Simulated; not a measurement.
Run report: YGe2Ru2, geometry relaxation (part 1 of 2)

System: YGe2Ru2 (I4/mmm, 5 atoms in the cell).
Method: DFT PBE, scalar-relativistic, plane waves, PAW, no spin polarisation.

Figures and captions count atoms from 1; the log counts them from 0 in places.

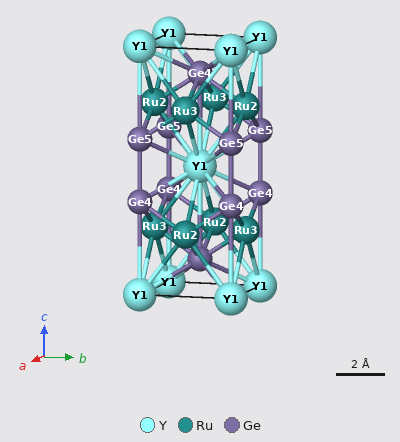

Fig. 1: The input geometry (ball-and-stick view of the cell 2 times as large as that of the calculation, set on its symmetry axes, seen slightly off an axis; atoms are numbered from 1 in the order of the input).

## Input
```yaml
crystal:
  lattice:
    - [-2.0313009304, 2.0313009304, 5.3195950108]
    - [2.0313009304, -2.0313009304, 5.3195950108]
    - [2.0313009304, 2.0313009304, -5.3195950108]
  atoms:
    - { symbol: "Y", position: [0.0, 0.0, 0.0] }
    - { symbol: Ru, position: [0.75, 0.25, 0.5] }
    - { symbol: Ru, position: [0.25, 0.75, 0.5] }
    - { symbol: Ge, position: [0.374, 0.374, 0.0] }
    - { symbol: Ge, position: [0.626, 0.626, 0.0] }
basis:
  ecutwfc: 420
  ecutrho_ratio: 4
kpoints:
  mp_grid: { grid: [10, 10, 10] }
hamiltonian:
  xc: pbe
scf:
  occupations: { method: gaussian, width: 0.05 }
output:
  forces: true
  stress: true
  eigenvalues: true
relax:
  f_tol: 0.02
  max_steps: 40
  cell: { stress_tol: 0.2, fix: [volume] }
```

Machine: 8 threads of Intel Xeon @ 2.50GHz (Skylake/Cascade Lake), 189 GiB of memory available, shared host.

Run as:
```bash
dft run input.yaml --threads 8 --pin off --max-ram 15360MiB --backend cpu --events-out ev --progress --plain --runs-dir out
```

## The program's output
```
basis.fft_grid_basis auto: the FFT boxes are laid along the combinations [[1, 0, 1], [0, 1, 1], [0, 0, 1]] of the cell's own vectors, 4.063, 4.063 and 6.046 Å long. The dense box has 30×30×45 points. Along the cell's own vectors, as sized, it would have 45×45×45, 2.25 times as many. Of the 16 symmetry operations that the crystal satisfies within crystal.symmetry.tolerance (time reversal apart; of a slab, those that keep its plane) the dense box along the cell's own vectors carries 16, and the one as laid loses 12 of those. basis.fft_grid_basis: typed keeps the cell's own vectors: state it where this run's energies or levels are differenced outside the engine with another run's, or held beside a run that keeps those vectors.
Engine: dft, x86_64-unknown-linux-gnu
Pseudopotentials: kind: paw
Pseudopotential: Y, paw, valence charge 11, recommended cutoff 420 eV (normal), Y.paw
Pseudopotential: Ru, paw, valence charge 16, recommended cutoff 420 eV (normal), Ru.paw
Pseudopotential: Ge, paw, valence charge 14, recommended cutoff 420 eV (normal), Ge.paw
Functional definition: PBE
  parameter kappa = 0.804
  parameter beta = 0.06672455060314922
  exchange = pbe_x(kappa = kappa, mu = beta*pi^2/3)
  correlation = pbe_c(beta = beta)
Crystal: 5 atoms, lattice volume = 87.798 Å³
Basis set: ecut = 420 eV, 1701 PW (Γ), FFT grids on a1+a3, a2+a3, a3, exchange–correlation on 60×60×90 points (8 copies of the dense FFT grid, shifted against one another)
Bands: 43, of which v1, the nominal top of the filled ones, is band 36 counted from 1 (35 counted from 0)
Symmetry: 16 space group operations
Space group: I4/mmm (ITA 139), of the structure as read, at distance tolerance 4.4e-5 Å
k-points: 102 of 1000
Non-local potential: Y, projectors of the file, l = 0: 3, l = 1: 2, l = 2: 2, l = 3: 1
Non-local potential: Ru, projectors of the file, l = 0: 3, l = 1: 2, l = 2: 2, l = 3: 1
Non-local potential: Ge, projectors of the file, l = 0: 2, l = 1: 2, l = 2: 3, l = 3: 1
PAW form: soft (Blöchl's): semilocal exchange-correlation on the pseudo side does not see the compensation charge
PAW one-centre angular grid: Y, 590 points (default); XC on 64 Gauss nodes
PAW one-centre angular grid: Ru, 590 points (default); XC on 64 Gauss nodes
PAW one-centre angular grid: Ge, 590 points (default); XC on 64 Gauss nodes
Initial density: superposition of atomic densities (neutral atoms: chi_scale 0, normalization atom), corrected by the library's trained network
Initial wavefunctions: pseudopotential atomic-orbital guess
Functional: x = pbe(κ = 0.804, μ = 0.2195149727645171), c = pbe(β = 0.06672455060314922)
SCF iter   1: F=—  HF=-24198.913976 eV  |F-HF|=—  |Δ(HF+E_count)|=         —  Δρ=2.32e-3  dr2=2.92e-3  ethr=1.77e-3  ⟨swp⟩=6.0  Hψ=14857  notcnv=0  defer=25
preconditioner: auto → Kerker (q_TF=auto, 2.633 Å⁻¹)  [metal: Δε(μ)=0.013 eV  Ē_g=16.096 eV  σ=0.050 eV  W_gap=0.14  n_scr=32 (ndim 8)  ℏωp=28.9 eV  f_vac=0.000  D(μ)=4.01/eV (n_scr^D=32)]
SCF iter   2: F=—  HF=-24198.915730 eV  |F-HF|=—  |Δ(HF+E_count)|=   1.75e-3  Δρ=1.32e-3  dr2=1.06e-3  ethr=4.12e-6  ⟨swp⟩=2.4  Hψ=8686  notcnv=0  defer=32
SCF iter   3: F=—  HF=-24198.915698 eV  |F-HF|=—  |Δ(HF+E_count)|=   3.25e-5  Δρ=2.47e-4  dr2=7.01e-5  ethr=1.49e-6  ⟨swp⟩=2.0  Hψ=5694  notcnv=0  defer=32
SCF iter   4: F=—  HF=-24198.915678 eV  |F-HF|=—  |Δ(HF+E_count)|=   2.00e-5  Δρ=1.16e-4  dr2=1.63e-5  ethr=9.87e-8  ⟨swp⟩=2.0  Hψ=6197  notcnv=0  defer=32
SCF iter   5: F=—  HF=-24198.915673 eV  |F-HF|=—  |Δ(HF+E_count)|=   4.97e-6  Δρ=4.52e-5  dr2=2.24e-6  ethr=2.29e-8  ⟨swp⟩=2.0  Hψ=6568  notcnv=0  defer=32
SCF iter   6: F=—  HF=-24198.915672 eV  |F-HF|=—  |Δ(HF+E_count)|=   7.07e-7  Δρ=1.64e-5  dr2=2.88e-7  ethr=3.15e-9  ⟨swp⟩=2.0  Hψ=6752  notcnv=0  defer=32
SCF iter   7: F=-24198.915672 eV  HF=-24198.915672 eV  |F-HF|=4.84e-9  |Δ(HF+E_count)|=   3.53e-8  Δρ=4.26e-6  dr2=1.43e-8  ethr=1.41e-10  ⟨swp⟩=7.4  Hψ=15063  notcnv=0
SCF 1 converged in 7 iterations: F = -24198.915672 eV  dr2 = 1.43e-8
  greatest PAW one-centre occupation: 0.998 electrons in one spin orbital (limit 2), on the Ge atom at site 4 (counted from 0), in its partial waves of l = 2
relax step   1: F+E_penalty+E_count = -24198.91567213 eV  Δ(F+E_penalty+E_count) = +0.000e0 eV  max|allowed force component| = 4.232e-1 eV/Å  Δτ_max = 0.0000 Å  P = +4.182 GPa  Ω = 87.798 Å³  fix = [volume]  reactions: volume +4.182 GPa  (7 SCF iters, dr2 threshold 1.00e-7 eV, accepted)
Basis set: ecut = 420 eV, 1677 PW (Γ), FFT grids on a1+a3, a2+a3, a3, exchange–correlation on 60×60×90 points (8 copies of the dense FFT grid, shifted against one another)
Initial density: handed on by an earlier stage of this run
Initial wavefunctions: those handed on with the density
iter 1 solved again at ethr=3.97e-5 eV; its pass at ethr=3.10e-3 eV (dr2=2.82e-2 eV) is discarded
SCF iter   1: F=—  HF=-24199.133888 eV  |F-HF|=—  |Δ(HF+E_count)|=         —  Δρ=5.02e-3  dr2=2.93e-2  ethr=3.97e-5  ⟨swp⟩=1.5  Hψ=22536  notcnv=0
preconditioner: auto → Kerker (q_TF=auto, 2.633 Å⁻¹)  [metal: Δε(μ)=0.014 eV  Ē_g=16.106 eV  σ=0.050 eV  W_gap=0.16  n_scr=32 (ndim 8)  ℏωp=28.9 eV  f_vac=0.000  D(μ)=3.24/eV (n_scr^D=32)]
SCF iter   2: F=—  HF=-24199.131471 eV  |F-HF|=—  |Δ(HF+E_count)|=   2.42e-3  Δρ=2.82e-3  dr2=1.07e-2  ethr=3.97e-5  ⟨swp⟩=1.0  Hψ=4386  notcnv=0
SCF iter   3: F=—  HF=-24199.129925 eV  |F-HF|=—  |Δ(HF+E_count)|=   1.55e-3  Δρ=5.13e-4  dr2=3.99e-4  ethr=1.51e-5  ⟨swp⟩=1.4  Hψ=4547  notcnv=0
SCF iter   4: F=—  HF=-24199.129895 eV  |F-HF|=—  |Δ(HF+E_count)|=   2.92e-5  Δρ=2.19e-4  dr2=3.32e-5  ethr=5.62e-7  ⟨swp⟩=2.0  Hψ=6935  notcnv=0
SCF iter   5: F=—  HF=-24199.129859 eV  |F-HF|=—  |Δ(HF+E_count)|=   3.66e-5  Δρ=9.10e-5  dr2=5.47e-6  ethr=4.68e-8  ⟨swp⟩=2.0  Hψ=6966  notcnv=0
SCF iter   6: F=-24199.129860 eV  HF=-24199.129860 eV  |F-HF|=3.95e-8  |Δ(HF+E_count)|=   8.39e-7  Δρ=2.23e-5  dr2=4.54e-7  ethr=7.04e-10  ⟨swp⟩=3.0  Hψ=17784  notcnv=0
SCF 2 converged in 6 iterations: F = -24199.129860 eV  dr2 = 4.54e-7
relax step   2: F+E_penalty+E_count = -24199.12985967 eV  Δ(F+E_penalty+E_count) = -2.142e-1 eV  max|allowed force component| = 2.818e-1 eV/Å  Δτ_max = 0.0121 Å  P = +2.495 GPa  Ω = 87.798 Å³  energy of the carried Pulay correction = +1.243e-15 eV  fix = [volume]  reactions: volume +2.495 GPa  (6 SCF iters, dr2 threshold 5.00e-7 eV, accepted)
Basis set: ecut = 420 eV, 1685 PW (Γ), FFT grids on a1+a3, a2+a3, a3, exchange–correlation on 60×60×90 points (8 copies of the dense FFT grid, shifted against one another)
iter 1 solved again at ethr=1.01e-4 eV; its pass at ethr=3.10e-3 eV (dr2=7.14e-2 eV) is discarded
SCF iter   1: F=—  HF=-24199.179125 eV  |F-HF|=—  |Δ(HF+E_count)|=         —  Δρ=6.77e-3  dr2=7.16e-2  ethr=1.01e-4  ⟨swp⟩=1.2  Hψ=19964  notcnv=0
preconditioner: auto → Kerker (q_TF=auto, 2.633 Å⁻¹)  [metal: Δε(μ)=0.013 eV  Ē_g=16.130 eV  σ=0.050 eV  W_gap=0.15  n_scr=32 (ndim 8)  ℏωp=28.9 eV  f_vac=0.000  D(μ)=2.75/eV (n_scr^D=14)]
SCF iter   2: F=—  HF=-24199.173014 eV  |F-HF|=—  |Δ(HF+E_count)|=   6.11e-3  Δρ=3.49e-3  dr2=2.23e-2  ethr=1.01e-4  ⟨swp⟩=1.0  Hψ=4386  notcnv=0
SCF iter   3: F=—  HF=-24199.170112 eV  |F-HF|=—  |Δ(HF+E_count)|=   2.90e-3  Δρ=5.55e-4  dr2=6.57e-4  ethr=3.14e-5  ⟨swp⟩=1.7  Hψ=4659  notcnv=0
SCF iter   4: F=—  HF=-24199.169989 eV  |F-HF|=—  |Δ(HF+E_count)|=   1.23e-4  Δρ=1.43e-4  dr2=2.75e-5  ethr=9.25e-7  ⟨swp⟩=2.0  Hψ=5550  notcnv=0
SCF iter   5: F=—  HF=-24199.169970 eV  |F-HF|=—  |Δ(HF+E_count)|=   1.93e-5  Δρ=5.87e-5  dr2=2.30e-6  ethr=3.88e-8  ⟨swp⟩=2.0  Hψ=6946  notcnv=0
SCF iter   6: F=-24199.169967 eV  HF=-24199.169967 eV  |F-HF|=8.56e-8  |Δ(HF+E_count)|=   2.54e-6  Δρ=2.17e-5  dr2=3.44e-7  ethr=7.04e-10  ⟨swp⟩=6.0  Hψ=17669  notcnv=0
SCF 3 converged in 6 iterations: F = -24199.169967 eV  dr2 = 3.44e-7
relax step   3: F+E_penalty+E_count = -24199.16996688 eV  Δ(F+E_penalty+E_count) = -4.011e-2 eV  max|allowed force component| = 2.017e-1 eV/Å  Δτ_max = 0.0324 Å  P = +2.896 GPa  Ω = 87.798 Å³  energy of the carried Pulay correction = -4.089e-18 eV  fix = [volume]  reactions: volume +2.896 GPa  (6 SCF iters, dr2 threshold 5.00e-7 eV, accepted)
iter 1 solved again at ethr=5.72e-6 eV; its pass at ethr=3.10e-3 eV (dr2=4.06e-3 eV) is discarded
SCF iter   1: F=—  HF=-24199.172860 eV  |F-HF|=—  |Δ(HF+E_count)|=         —  Δρ=1.69e-3  dr2=4.02e-3  ethr=5.72e-6  ⟨swp⟩=2.0  Hψ=18043  notcnv=0
preconditioner: auto → Kerker (q_TF=auto, 2.633 Å⁻¹)  [metal: Δε(μ)=0.013 eV  Ē_g=16.133 eV  σ=0.050 eV  W_gap=0.14  n_scr=32 (ndim 8)  ℏωp=28.9 eV  f_vac=0.000  D(μ)=2.71/eV (n_scr^D=14)]
SCF iter   2: F=—  HF=-24199.172515 eV  |F-HF|=—  |Δ(HF+E_count)|=   3.45e-4  Δρ=8.46e-4  dr2=1.16e-3  ethr=5.66e-6  ⟨swp⟩=1.0  Hψ=4386  notcnv=0
SCF iter   3: F=—  HF=-24199.172356 eV  |F-HF|=—  |Δ(HF+E_count)|=   1.59e-4  Δρ=1.33e-4  dr2=5.36e-5  ethr=1.64e-6  ⟨swp⟩=1.2  Hψ=4438  notcnv=0
SCF iter   4: F=—  HF=-24199.172315 eV  |F-HF|=—  |Δ(HF+E_count)|=   4.17e-5  Δρ=3.71e-5  dr2=2.15e-6  ethr=7.55e-8  ⟨swp⟩=1.7  Hψ=4602  notcnv=0
iter 5 did not close the SCF: its close was put off for the readings that it lacked (scf_convergence_deferred on its scf_iter line)
SCF iter   5: F=-24199.172314 eV  HF=-24199.172314 eV  |F-HF|=1.09e-7  |Δ(HF+E_count)|=   5.09e-7  Δρ=1.13e-5  dr2=1.55e-7  ethr=3.03e-9  ⟨swp⟩=2.0  Hψ=7991  notcnv=0
SCF iter   6: F=-24199.172314 eV  HF=-24199.172314 eV  |F-HF|=7.47e-8  |Δ(HF+E_count)|=   5.56e-9  Δρ=5.94e-6  dr2=2.35e-8  ethr=2.18e-10  ⟨swp⟩=2.2  Hψ=15261  notcnv=0
SCF 4 converged in 6 iterations: F = -24199.172314 eV  dr2 = 2.35e-8
relax step   4: F+E_penalty+E_count = -24199.17231396 eV  Δ(F+E_penalty+E_count) = -2.347e-3 eV  max|allowed force component| = 2.723e-2 eV/Å  Δτ_max = 0.0157 Å  P = +3.299 GPa  Ω = 87.798 Å³  energy of the carried Pulay correction = -2.863e-17 eV  fix = [volume]  reactions: volume +3.299 GPa  (6 SCF iters, dr2 threshold 5.00e-7 eV, accepted)
iter 1 solved again at ethr=1.12e-7 eV; its pass at ethr=3.10e-3 eV (dr2=7.98e-5 eV) is discarded
SCF iter   1: F=—  HF=-24199.172405 eV  |F-HF|=—  |Δ(HF+E_count)|=         —  Δρ=2.39e-4  dr2=7.80e-5  ethr=1.12e-7  ⟨swp⟩=2.0  Hψ=17875  notcnv=0
preconditioner: auto → Kerker (q_TF=auto, 2.633 Å⁻¹)  [metal: Δε(μ)=0.010 eV  Ē_g=16.132 eV  σ=0.050 eV  W_gap=0.11  n_scr=32 (ndim 8)  ℏωp=28.9 eV  f_vac=0.000  D(μ)=2.78/eV (n_scr^D=14)]
SCF iter   2: F=—  HF=-24199.172377 eV  |F-HF|=—  |Δ(HF+E_count)|=   2.71e-5  Δρ=1.20e-4  dr2=2.23e-5  ethr=1.10e-7  ⟨swp⟩=1.0  Hψ=4386  notcnv=0
SCF iter   3: F=—  HF=-24199.172369 eV  |F-HF|=—  |Δ(HF+E_count)|=   8.44e-6  Δρ=2.23e-5  dr2=1.19e-6  ethr=3.14e-8  ⟨swp⟩=1.2  Hψ=4421  notcnv=0
SCF iter   4: F=—  HF=-24199.172369 eV  |F-HF|=—  |Δ(HF+E_count)|=   2.42e-7  Δρ=1.07e-5  dr2=1.41e-7  ethr=1.68e-9  ⟨swp⟩=2.0  Hψ=6474  notcnv=0
iter 5 did not close the SCF: its close was put off for the readings that it lacked (scf_convergence_deferred on its scf_iter line)
SCF iter   5: F=-24199.172369 eV  HF=-24199.172369 eV  |F-HF|=8.13e-9  |Δ(HF+E_count)|=   1.11e-7  Δρ=5.28e-6  dr2=1.97e-8  ethr=1.99e-10  ⟨swp⟩=2.0  Hψ=6981  notcnv=0
SCF iter   6: F=-24199.172369 eV  HF=-24199.172369 eV  |F-HF|=1.50e-9  |Δ(HF+E_count)|=   1.63e-9  Δρ=1.38e-6  dr2=1.28e-9  ethr=2.77e-11  ⟨swp⟩=2.0  Hψ=15291  notcnv=0
SCF 5 converged in 6 iterations: F = -24199.172369 eV  dr2 = 1.28e-9
relax step   5: F+E_penalty+E_count = -24199.17236869 eV  Δ(F+E_penalty+E_count) = -5.473e-5 eV  max|allowed force component| = 8.111e-4 eV/Å  Δτ_max = 0.0021 Å  P = +3.249 GPa  Ω = 87.798 Å³  energy of the carried Pulay correction = -1.227e-17 eV  fix = [volume]  reactions: volume +3.249 GPa  (6 SCF iters, dr2 threshold 4.63e-8 eV, accepted)
Basis set: ecut = 420 eV, 1685 PW (Γ), FFT grids on a1+a3, a2+a3, a3, exchange–correlation on 60×60×80 points (8 copies of the dense FFT grid, shifted against one another)
Initial wavefunctions: pseudopotential atomic-orbital guess (no wavefunctions were taken with the density)
iter 1 solved again at ethr=2.06e-7 eV; its pass at ethr=3.10e-3 eV (dr2=1.46e-4 eV) is discarded
SCF iter   1: F=—  HF=-24199.168483 eV  |F-HF|=—  |Δ(HF+E_count)|=         —  Δρ=1.18e-3  dr2=3.02e-5  ethr=2.06e-7  ⟨swp⟩=3.0  Hψ=24696  notcnv=0
preconditioner: auto → Kerker (q_TF=auto, 2.633 Å⁻¹)  [metal: Δε(μ)=0.010 eV  Ē_g=16.132 eV  σ=0.050 eV  W_gap=0.11  n_scr=32 (ndim 8)  ℏωp=28.9 eV  f_vac=0.000  D(μ)=2.77/eV (n_scr^D=14)]
SCF iter   2: F=—  HF=-24199.171624 eV  |F-HF|=—  |Δ(HF+E_count)|=   3.14e-3  Δρ=6.00e-4  dr2=7.36e-6  ethr=4.25e-8  ⟨swp⟩=1.5  Hψ=4618  notcnv=0
SCF iter   3: F=—  HF=-24199.172705 eV  |F-HF|=—  |Δ(HF+E_count)|=   1.08e-3  Δρ=5.05e-5  dr2=1.20e-7  ethr=1.04e-8  ⟨swp⟩=2.0  Hψ=5620  notcnv=0
SCF iter   4: F=—  HF=-24199.172710 eV  |F-HF|=—  |Δ(HF+E_count)|=   5.06e-6  Δρ=6.42e-6  dr2=1.18e-8  ethr=1.69e-10  ⟨swp⟩=2.0  Hψ=7537  notcnv=0
SCF iter   5: F=—  HF=-24199.172710 eV  |F-HF|=—  |Δ(HF+E_count)|=   6.21e-8  Δρ=1.74e-6  dr2=1.92e-9  ethr=1.66e-11  ⟨swp⟩=2.0  Hψ=6774  notcnv=0
SCF iter   6: F=-24199.172710 eV  HF=-24199.172710 eV  |F-HF|=1.82e-10  |Δ(HF+E_count)|=   1.05e-9  Δρ=3.69e-7  dr2=2.44e-10  ethr=1.13e-12  ⟨swp⟩=4.0  Hψ=15398  notcnv=0
SCF 6 converged in 6 iterations: F = -24199.172710 eV  dr2 = 2.44e-10
relax step   6: F+E_penalty+E_count = -24199.17271046 eV  Δ(F+E_penalty+E_count) = -3.418e-4 eV  max|allowed force component| = 1.259e-3 eV/Å  Δτ_max = 0.0000 Å  P = +3.263 GPa  Ω = 87.798 Å³  fix = [volume]  reactions: volume +3.263 GPa  stress off target by 1.72e-2 GPa on what of the cell is left free  SCF on the basis re-selected at this cell (its energy is not comparable with the rows above)  (6 SCF iters)
```

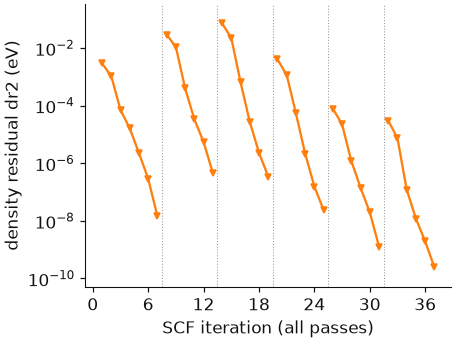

Fig. 2: Convergence of the self-consistent field: density residual dr2 against the SCF iteration. The dotted lines part the SCF passes of the relaxation: geometry steps, rejected trials and re-solves on a re-selected basis. The 6 passes take 6 to 7 iterations each, 37 in all.

Time and hardware: the PBE fixed-volume relaxation behind this (5 atoms in its input) took 41 s of wall time on 8 threads of Intel Xeon at 2.5 GHz (Skylake/Cascade Lake). The machine was shared, and the program was a development build.
